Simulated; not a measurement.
Run report: C2H11NSi, geometry relaxation (part 2 of 3)

The same run, continued: C2H11NSi; RKS PBE0-D4/def2-TZVP. The geometry is a transition state displaced along its imaginary mode. The reaction was set up to form Si1–H9 and N2–H8 and to break Si1–N2 and H8–H9 (atoms counted from 1 in the order of the input); sticks are drawn by distance alone.

Geometry of the input (Å):
```
Si 0.8662  1.1727  0.7212
N  0.0106  -0.4018  -0.0132
C  0.1345  -0.5368  -1.4742
C  -1.3552  -0.6388  0.4831
H  -0.1752  2.0743  -0.0263
H  0.5349  1.5249  2.1194
H  2.1068  1.6303  0.0569
H  0.6614  -0.7874  0.4613
H  1.7776  -0.2200  1.3445
H  -0.2586  -1.5050  -1.7876
H  -0.4109  0.2578  -1.9921
H  1.1885  -0.4695  -1.7357
H  -1.7133  -1.6047  0.1241
H  -2.0394  0.1460  0.1475
H  -1.3280  -0.6418  1.5707
```

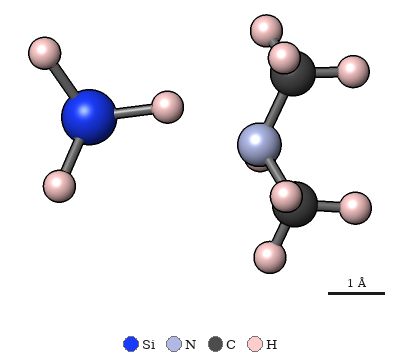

Fig. 1: The geometry at step 14 of the log (ball-and-stick view, seen at a tilt).

Trajectory as extended XYZ, continued
```
15
Properties=species:S:1:pos:R:3:forces:R:3 step=5 energy=-11613.43547
Si    0.9635    1.2053    0.7976    0.2789   0.2339   0.2255
N     0.0468   -0.6272    0.0019   -0.2513  -0.4174  -0.2160
C     0.1254   -0.5665   -1.4580   -0.1086  -0.1408   0.0767
C    -1.3398   -0.6673    0.4680    0.0521  -0.1301  -0.1333
H    -0.2090    1.7097   -0.0698    0.2493  -0.1405   0.1843
H     0.5848    1.8866    2.0876    0.0114   0.0207  -0.0765
H     2.0714    1.9838    0.1360   -0.0717   0.0120   0.0314
H     0.5737   -1.4337    0.3607   -0.2607   0.5252  -0.1713
H     1.8287    0.0895    1.4022   -0.1224   0.1757  -0.0829
H    -0.3982   -1.4081   -1.9312    0.0457   0.0960   0.0117
H    -0.3339    0.3728   -1.7873    0.0463  -0.1264   0.0621
H     1.1698   -0.5650   -1.7735    0.0113  -0.0390   0.0187
H    -1.8928   -1.5111    0.0342    0.0181   0.0930   0.0468
H    -1.8272    0.2699    0.1751    0.0784  -0.1236   0.0190
H    -1.3633   -0.7387    1.5564    0.0234  -0.0386   0.0037
15
Properties=species:S:1:pos:R:3:forces:R:3 step=6 energy=-11613.54502
Si    1.0257    1.3030    0.8517    0.2068   0.4173   0.1920
N     0.0249   -0.6555   -0.0176   -0.2132  -0.5511  -0.1986
C     0.0993   -0.6014   -1.4724   -0.0231  -0.0493   0.2390
C    -1.3572   -0.7024    0.4439    0.2283  -0.0319  -0.0896
H    -0.1393    1.7085   -0.0129    0.0217  -0.0559   0.0177
H     0.6434    1.9882    2.1369    0.0847   0.0556  -0.0752
H     2.1294    2.0762    0.1815   -0.0481   0.0425   0.0960
H     0.5469   -1.4605    0.3370   -0.1793   0.3548  -0.1185
H     1.8063    0.1457    1.3956    0.0173  -0.0390   0.0173
H    -0.4431   -1.4337   -1.9362   -0.0025   0.0419  -0.1196
H    -0.3428    0.3447   -1.8020    0.0099  -0.0775  -0.0089
H     1.1413   -0.6216   -1.7956    0.0060  -0.0312   0.0071
H    -1.9066   -1.5358   -0.0091   -0.1170   0.0326   0.0321
H    -1.8415    0.2402    0.1683   -0.0020  -0.0775   0.0066
H    -1.3867   -0.7956    1.5307    0.0107  -0.0313   0.0027
15
Properties=species:S:1:pos:R:3:forces:R:3 step=7 energy=-11613.74664
Si    1.1093    1.4573    0.9267    0.2061   0.5461   0.2024
N    -0.0036   -0.7548   -0.0468   -0.5035   0.0019  -0.3888
C     0.0724   -0.6550   -1.4926   -0.0162  -0.0009   0.2840
C    -1.3782   -0.7561    0.4192    0.2753   0.0188  -0.0934
H    -0.0667    1.6858    0.0476   -0.0058  -0.1027   0.0010
H     0.7282    2.1581    2.1934    0.0825   0.0816  -0.0192
H     2.1970    2.2321    0.2528    0.0105   0.0722   0.0753
H     0.4910   -1.5639    0.2860    0.1394  -0.2503   0.0910
H     1.7839    0.2286    1.3939   -0.0023  -0.0947   0.0056
H    -0.4948   -1.4506   -1.9929   -0.0067   0.0271  -0.1684
H    -0.3410    0.3157   -1.7926    0.0098  -0.1079  -0.0328
H     1.1133   -0.6897   -1.8209   -0.0073  -0.0490   0.0030
H    -1.9714   -1.5549   -0.0444   -0.1643   0.0136   0.0399
H    -1.8287    0.2110    0.1651   -0.0232  -0.1069   0.0100
H    -1.4106   -0.8636    1.5053    0.0058  -0.0490  -0.0096
15
Properties=species:S:1:pos:R:3:forces:R:3 step=8 energy=-11613.90468
Si    1.1760    1.5901    0.9872   -0.1405   0.7495  -0.0528
N    -0.0165   -0.8908   -0.0658   -0.7188   0.3825  -0.5251
C     0.0554   -0.7069   -1.5092   -0.0863  -0.0795   0.2765
C    -1.3934   -0.8069    0.4033    0.2503  -0.0610  -0.1645
H    -0.0246    1.6881    0.0842    0.3412  -0.1942   0.2582
H     0.7908    2.3270    2.2316    0.0466  -0.0292  -0.0428
H     2.2407    2.3950    0.3132   -0.0123  -0.0323   0.0426
H     0.4310   -1.7408    0.2289    0.0395  -0.2743   0.0147
H     1.7926    0.3251    1.4111   -0.0273  -0.1477  -0.0177
H    -0.5403   -1.4502   -2.0751    0.1324   0.1884   0.0478
H    -0.3295    0.2976   -1.7502    0.0667  -0.2720   0.0270
H     1.0941   -0.7472   -1.8471   -0.0354  -0.0726   0.0144
H    -2.0611   -1.5569   -0.0651    0.0732   0.1849   0.1279
H    -1.7814    0.1964    0.1630    0.0596  -0.2712   0.0370
H    -1.4338   -0.9195    1.4898    0.0112  -0.0713  -0.0432
15
Properties=species:S:1:pos:R:3:forces:R:3 step=9 energy=-11614.04486
Si    1.2461    1.7654    1.0534   -0.0680   0.2850  -0.0321
N    -0.0582   -0.9903   -0.1054   -0.2253   0.0426  -0.1655
C     0.0283   -0.7705   -1.5337    0.0162   0.0195   0.2100
C    -1.4174   -0.8703    0.3788    0.2107   0.0321  -0.0360
H     0.0521    1.7705    0.1527    0.2075  -0.0882   0.1596
H     0.8702    2.4872    2.3033    0.0195  -0.0084  -0.0308
H     2.3223    2.5456    0.3784   -0.0165  -0.0124   0.0216
H     0.3449   -1.8802    0.1532   -0.0366  -0.0355  -0.0300
H     1.7780    0.4358    1.4157   -0.0363  -0.0085  -0.0212
H    -0.5811   -1.4668   -2.1317   -0.0009   0.0150  -0.0388
H    -0.3179    0.2477   -1.7440    0.0112  -0.0694  -0.0641
H     1.0668   -0.8377   -1.8611    0.0285  -0.0518  -0.0339
H    -2.1231   -1.5755   -0.0885   -0.0385   0.0100   0.0097
H    -1.7672    0.1466    0.1679   -0.0510  -0.0736   0.0223
H    -1.4436   -1.0075    1.4609   -0.0204  -0.0565   0.0292
15
Properties=species:S:1:pos:R:3:forces:R:3 step=10 energy=-11614.08814
Si    1.3336    1.9100    1.1320   -0.0926   0.0048  -0.0722
N    -0.1065   -1.0359   -0.1480   -0.0727   0.1164  -0.0488
C    -0.0025   -0.8287   -1.5792   -0.1787  -0.0545   0.2245
C    -1.4613   -0.9286    0.3572    0.1662  -0.0379  -0.2407
H     0.1443    1.8783    0.2338    0.1141  -0.0112   0.0913
H     0.9618    2.6217    2.3854    0.0243   0.0079  -0.0133
H     2.4195    2.6680    0.4524   -0.0058   0.0017   0.0272
H     0.2936   -1.9276    0.1077    0.0020  -0.0311  -0.0007
H     1.8132    0.5469    1.4618   -0.0101   0.0543  -0.0015
H    -0.6089   -1.5321   -2.1737    0.0108   0.0035  -0.0418
H    -0.3467    0.1820   -1.8201    0.0319  -0.0076   0.0035
H     1.0383   -0.9109   -1.8976    0.0067  -0.0216   0.0190
H    -2.1635   -1.6421   -0.1054   -0.0367   0.0021   0.0238
H    -1.8404    0.0780    0.1550    0.0168  -0.0062   0.0293
H    -1.4744   -1.0787    1.4383    0.0238  -0.0208   0.0004
15
Properties=species:S:1:pos:R:3:forces:R:3 step=11 energy=-11614.09404
Si    1.3518    1.9840    1.1621   -0.0407   0.0059  -0.0143
N    -0.1065   -1.0617   -0.1556   -0.1880  -0.3192  -0.1609
C    -0.0218   -0.8571   -1.5858    0.1942   0.1288   0.0997
C    -1.4668   -0.9687    0.3298    0.1524   0.1357   0.1710
H     0.1496    1.8552    0.3022    0.0157   0.0074   0.0124
H     0.9938    2.7752    2.3695    0.0158   0.0104   0.0032
H     2.4088    2.7113    0.4112    0.0081   0.0048   0.0014
H     0.2664   -1.9749    0.0724    0.0143   0.0265   0.0102
H     1.8601    0.6562    1.5739    0.0044  -0.0014   0.0115
H    -0.7220   -1.4667   -2.1788   -0.0314  -0.0415   0.0373
H    -0.2255    0.1942   -1.8071   -0.0287   0.0191  -0.0641
H     0.9947   -1.0741   -1.9204   -0.0094   0.0235  -0.0559
H    -2.1952   -1.5788   -0.2278    0.0280  -0.0284  -0.0442
H    -1.7902    0.0744    0.2747   -0.0871   0.0077  -0.0097
H    -1.4971   -1.2684    1.3795   -0.0476   0.0206   0.0025
15
Properties=species:S:1:pos:R:3:forces:R:3 step=12 energy=-11614.10205
Si    1.3674    2.0555    1.2003   -0.0130  -0.0062  -0.0091
N    -0.1315   -1.1873   -0.1999    0.0509   0.1443   0.0543
C    -0.0240   -0.8885   -1.6077   -0.0312  -0.0838  -0.0269
C    -1.4586   -0.9866    0.3314   -0.0270  -0.0953  -0.0368
H     0.1593    1.9249    0.3487    0.0041  -0.0121   0.0047
H     1.0256    2.8694    2.3968    0.0141   0.0121  -0.0065
H     2.4309    2.7513    0.4285   -0.0042   0.0015   0.0112
H     0.1802   -2.1312   -0.0175   -0.0063  -0.0032  -0.0012
H     1.8561    0.7255    1.6318   -0.0092  -0.0070  -0.0013
H    -0.7113   -1.4747   -2.2431    0.0076   0.0323  -0.0064
H    -0.2421    0.1701   -1.7793    0.0030  -0.0106   0.0347
H     0.9976   -1.0741   -1.9462   -0.0067   0.0007  -0.0210
H    -2.2384   -1.5795   -0.1791    0.0006   0.0373   0.0171
H    -1.7373    0.0678    0.2420    0.0325  -0.0073  -0.0096
H    -1.4738   -1.2425    1.3930   -0.0151  -0.0027  -0.0030
15
Properties=species:S:1:pos:R:3:forces:R:3 step=13 energy=-11614.10482
Si    1.3586    2.0381    1.1941   -0.0050   0.0036  -0.0044
N    -0.1184   -1.1536   -0.1881   -0.0178  -0.0059  -0.0132
C    -0.0234   -0.8809   -1.6037    0.0092   0.0005  -0.0018
C    -1.4564   -0.9841    0.3298    0.0074  -0.0003   0.0089
H     0.1477    1.9003    0.3476    0.0046   0.0108   0.0115
H     1.0318    2.8698    2.3832   -0.0053  -0.0048  -0.0071
H     2.4229    2.7266    0.4170   -0.0027  -0.0114  -0.0076
H     0.2107   -2.0901    0.0057   -0.0020   0.0081  -0.0004
H     1.8417    0.7094    1.6345    0.0019  -0.0024   0.0106
H    -0.7255   -1.4665   -2.2230    0.0116   0.0124   0.0174
H    -0.2316    0.1783   -1.7854   -0.0004  -0.0158   0.0036
H     0.9921   -1.0821   -1.9522   -0.0175   0.0053  -0.0056
H    -2.2229   -1.5745   -0.2025    0.0199   0.0140   0.0072
H    -1.7445    0.0695    0.2565    0.0032  -0.0190  -0.0030
H    -1.4828   -1.2602    1.3864   -0.0072   0.0053  -0.0162
15
Properties=species:S:1:pos:R:3:forces:R:3 step=14 energy=-11614.10774
Si    1.3398    2.0230    1.2007    0.0021  -0.0031   0.0011
N    -0.1047   -1.1461   -0.1948    0.0020   0.0055   0.0017
C    -0.0203   -0.8681   -1.6097   -0.0084  -0.0083  -0.0047
C    -1.4400   -0.9824    0.3312    0.0000  -0.0012  -0.0076
H     0.1091    1.8882    0.3840   -0.0040   0.0019   0.0038
H     1.0613    2.9282    2.3472    0.0028   0.0054  -0.0002
H     2.4139    2.6292    0.3703   -0.0038  -0.0158  -0.0033
H     0.2281   -2.0822   -0.0060    0.0005   0.0070  -0.0020
H     1.7829    0.7037    1.7085   -0.0059   0.0064   0.0052
H    -0.7272   -1.4516   -2.2239   -0.0047  -0.0025  -0.0013
H    -0.2314    0.1907   -1.7870   -0.0016   0.0066   0.0070
H     0.9910   -1.0674   -1.9695    0.0067   0.0012   0.0022
H    -2.2064   -1.5715   -0.2008   -0.0003  -0.0057  -0.0040
H    -1.7329    0.0695    0.2636    0.0081   0.0044  -0.0029
H    -1.4632   -1.2632    1.3860    0.0068  -0.0015   0.0051
15
Properties=species:S:1:pos:R:3:forces:R:3 step=15 energy=-11614.10976
Si    1.3287    2.0193    1.2097    0.0141   0.0075   0.0037
N    -0.0953   -1.1410   -0.2003   -0.0081  -0.0274  -0.0119
C    -0.0211   -0.8666   -1.6167    0.0103   0.0161  -0.0157
C    -1.4296   -0.9808    0.3294   -0.0058   0.0187   0.0184
H     0.0860    1.8831    0.4114   -0.0035   0.0061   0.0105
H     1.0810    2.9650    2.3331    0.0120  -0.0144  -0.0308
H     2.4051    2.5769    0.3464   -0.0233  -0.0220   0.0171
H     0.2402   -2.0764   -0.0118   -0.0022   0.0137  -0.0038
H     1.7521    0.7070    1.7528   -0.0100   0.0152   0.0066
H    -0.7372   -1.4468   -2.2244    0.0103   0.0045   0.0126
H    -0.2276    0.1940   -1.7922   -0.0003  -0.0125  -0.0034
H     0.9866   -1.0718   -1.9844   -0.0124   0.0054   0.0053
H    -2.1976   -1.5667   -0.2050    0.0147   0.0021   0.0051
H    -1.7210    0.0726    0.2685    0.0006  -0.0181  -0.0004
H    -1.4502   -1.2677    1.3832    0.0035   0.0051  -0.0132
15
Properties=species:S:1:pos:R:3:forces:R:3 step=16 energy=-11614.11128
Si    1.2925    1.9962    1.2360    0.1496   0.1236   0.0540
N    -0.0676   -1.1170   -0.2203   -0.0012  -0.0653  -0.0218
C    -0.0237   -0.8565   -1.6414    0.0426  -0.0035   0.1403
C    -1.3977   -0.9724    0.3254    0.1472  -0.0266  -0.0012
H     0.0075    1.8738    0.5001    0.0439   0.0315   0.0340
H     1.1567    3.0726    2.2802    0.0368  -0.2220  -0.2217
H     2.3810    2.3952    0.2791   -0.2188  -0.1024   0.1866
H     0.2838   -2.0461   -0.0281   -0.0051   0.0210  -0.0099
H     1.6401    0.7055    1.8943   -0.0290   0.1504  -0.0466
H    -0.7474   -1.4413   -2.2257   -0.0885  -0.0911  -0.0652
H    -0.2377    0.1971   -1.8176   -0.0343   0.1537  -0.0488
H     0.9738   -1.0588   -2.0269    0.1070  -0.0211  -0.0384
H    -2.1615   -1.5646   -0.1974   -0.0846  -0.0889  -0.0686
H    -1.6973    0.0726    0.2658   -0.0708   0.1685  -0.0055
H    -1.4026   -1.2563    1.3762    0.0051  -0.0278   0.1129
15
Properties=species:S:1:pos:R:3:forces:R:3 step=17 energy=-11614.10067 accepted=F
Si    1.2609    1.9628    1.2496    0.2636   0.1850   0.0631
N    -0.0453   -1.0839   -0.2311   -0.0628  -0.0547  -0.0619
C    -0.0213   -0.8417   -1.6559    0.0125   0.1659  -0.2963
C    -1.3727   -0.9622    0.3261   -0.2944   0.1761   0.1462
H    -0.0530    1.8712    0.5583    0.0767   0.0319   0.0514
H     1.2195    3.1221    2.2257    0.0206  -0.3627  -0.3068
H     2.3496    2.2357    0.2355   -0.3349  -0.1153   0.3024
H     0.3274   -2.0036   -0.0311   -0.0020   0.0372  -0.0086
H     1.5553    0.6991    1.9937   -0.0475   0.2324  -0.1074
H    -0.7506   -1.4584   -2.2336    0.2596   0.2166   0.2019
H    -0.2601    0.2229   -1.8467    0.0809  -0.4181   0.0348
H     0.9889   -1.0336   -2.0513   -0.3103   0.0661   0.0964
H    -2.1395   -1.5872   -0.1896    0.2613   0.2149   0.1765
H    -1.7010    0.0950    0.2571    0.1003  -0.4721   0.0349
H    -1.3581   -1.2381    1.3932   -0.0236   0.0967  -0.3266
15
Properties=species:S:1:pos:R:3:forces:R:3 step=18 energy=-11614.12352
Si    1.2752    1.9709    1.2339    0.0875   0.0700   0.0393
N    -0.0578   -1.0935   -0.2215   -0.0120  -0.0321  -0.0165
C    -0.0192   -0.8443   -1.6447    0.0025   0.0264  -0.0167
C    -1.3876   -0.9637    0.3294   -0.0082   0.0296   0.0122
H    -0.0202    1.8783    0.5155    0.0185  -0.0005   0.0247
H     1.1822    3.0655    2.2493    0.0155  -0.0933  -0.1033
H     2.3582    2.3180    0.2659   -0.1034  -0.0578   0.0738
H     0.3076   -2.0159   -0.0227   -0.0028   0.0259  -0.0065
H     1.6040    0.6972    1.9236   -0.0378   0.0598  -0.0267
H    -0.7385   -1.4494   -2.2247    0.0284   0.0152   0.0212
H    -0.2496    0.2094   -1.8344    0.0024  -0.0322  -0.0057
H     0.9843   -1.0381   -2.0310   -0.0248   0.0098   0.0111
H    -2.1471   -1.5764   -0.1871    0.0269   0.0097   0.0151
H    -1.7082    0.0814    0.2618    0.0007  -0.0416   0.0026
H    -1.3834   -1.2395    1.3866    0.0065   0.0111  -0.0246
15
Properties=species:S:1:pos:R:3:forces:R:3 step=19 energy=-11614.13152
Si    1.2604    1.9488    1.2362    0.0589   0.0523   0.0302
N    -0.0474   -1.0668   -0.2234   -0.0125  -0.0312  -0.0148
C    -0.0169   -0.8301   -1.6491    0.0017   0.0214  -0.0104
C    -1.3785   -0.9592    0.3297   -0.0003   0.0246   0.0068
H    -0.0497    1.8830    0.5432    0.0086  -0.0041   0.0210
H     1.2230    3.0786    2.2133    0.0148  -0.0679  -0.0765
H     2.3376    2.2230    0.2425   -0.0740  -0.0480   0.0498
H     0.3359   -1.9806   -0.0182   -0.0019   0.0302  -0.0035
H     1.5530    0.6908    1.9669   -0.0331   0.0395  -0.0172
H    -0.7280   -1.4527   -2.2202    0.0224   0.0136   0.0149
H    -0.2644    0.2177   -1.8486    0.0010  -0.0271  -0.0044
H     0.9880   -1.0125   -2.0363   -0.0178   0.0119   0.0081
H    -2.1260   -1.5918   -0.1801    0.0241   0.0097   0.0133
H    -1.7208    0.0783    0.2547    0.0016  -0.0354   0.0010
H    -1.3663   -1.2264    1.3889    0.0065   0.0105  -0.0184
15
Properties=species:S:1:pos:R:3:forces:R:3 step=20 energy=-11614.14349
Si    1.2376    1.9194    1.2432    0.0158  -0.0166  -0.0392
N    -0.0317   -1.0326   -0.2287   -0.0090  -0.0066  -0.0027
C    -0.0125   -0.8125   -1.6572   -0.0146   0.0113  -0.0420
C    -1.3613   -0.9472    0.3321   -0.0370   0.0148  -0.0017
H    -0.0918    1.8802    0.5864    0.0006   0.0239   0.0186
H     1.2753    3.0933    2.1641    0.0245  -0.0537  -0.0523
H     2.2988    2.0880    0.2102   -0.0640  -0.0305   0.0624
H     0.3731   -1.9349   -0.0138   -0.0025   0.0365  -0.0058
H     1.4767    0.6796    2.0214   -0.0064   0.0418   0.0148
H    -0.7117   -1.4595   -2.2175    0.0418   0.0337   0.0288
H    -0.2849    0.2271   -1.8708    0.0098  -0.0526   0.0137
H     0.9954   -0.9775   -2.0459   -0.0328   0.0157   0.0112
H    -2.0974   -1.6057   -0.1635    0.0453   0.0291   0.0275
H    -1.7303    0.0810    0.2444    0.0239  -0.0634   0.0028
H    -1.3353   -1.1988    1.3953    0.0047   0.0167  -0.0360
15
Properties=species:S:1:pos:R:3:forces:R:3 step=21 energy=-11614.16177
Si    1.1952    1.8642    1.2384    0.1159   0.0909   0.0381
N    -0.0103   -0.9840   -0.2328   -0.0049  -0.0012   0.0172
C    -0.0052   -0.7861   -1.6647   -0.0088   0.0013  -0.0257
C    -1.3396   -0.9340    0.3339   -0.0232  -0.0082  -0.0120
H    -0.1649    1.9013    0.6394    0.0711  -0.0106   0.0327
H     1.3634    3.0927    2.0834   -0.0220  -0.1479  -0.1109
H     2.2415    1.9047    0.1715   -0.1571  -0.0655   0.0972
H     0.4253   -1.8693   -0.0054   -0.0082   0.0568  -0.0100
H     1.3834    0.6726    2.1088   -0.0434   0.0744  -0.0660
H    -0.6856   -1.4635   -2.2104    0.0283   0.0198   0.0209
H    -0.3112    0.2399   -1.8933    0.0037  -0.0237   0.0112
H     1.0050   -0.9252   -2.0548   -0.0086   0.0128  -0.0027
H    -2.0548   -1.6260   -0.1450    0.0412   0.0206   0.0177
H    -1.7438    0.0782    0.2302    0.0152  -0.0320   0.0011
H    -1.2985   -1.1653    1.4005    0.0008   0.0123  -0.0086
15
Properties=species:S:1:pos:R:3:forces:R:3 step=22 energy=-11614.18183
Si    1.1693    1.8157    1.2351    0.0393  -0.0200  -0.0955
N     0.0081   -0.9257   -0.2278   -0.0168  -0.0346   0.0215
C     0.0045   -0.7551   -1.6637   -0.0093   0.0108  -0.0320
C    -1.3231   -0.9174    0.3385   -0.0301  -0.0050  -0.0180
H    -0.2027    1.8962    0.6729    0.0261   0.0249   0.0301
H     1.4191    3.0723    2.0139    0.0152  -0.1449  -0.0924
H     2.1696    1.7275    0.1280   -0.1141   0.0056   0.1475
H     0.4771   -1.7905    0.0152   -0.0233   0.0820  -0.0167
H     1.2992    0.6509    2.1488   -0.0021   0.0748  -0.0104
H    -0.6528   -1.4668   -2.1949    0.0427   0.0364   0.0331
H    -0.3378    0.2558   -1.9110    0.0130  -0.0452   0.0163
H     1.0190   -0.8663   -2.0527   -0.0216   0.0166   0.0005
H    -2.0108   -1.6460   -0.1278    0.0594   0.0395   0.0268
H    -1.7662    0.0771    0.2161    0.0265  -0.0573   0.0064
H    -1.2725   -1.1276    1.4092   -0.0048   0.0165  -0.0172
```

The PBE0-D4/def2-TZVP run behind this (15 atoms in its input) took 62 s of wall time on 8 threads of Arm Neoverse V1. The command was `dft run in.yaml --threads 8 --pin off --events-out ev --progress --plain --max-ram 19148MiB`. The host was shared, and the program was a development build.
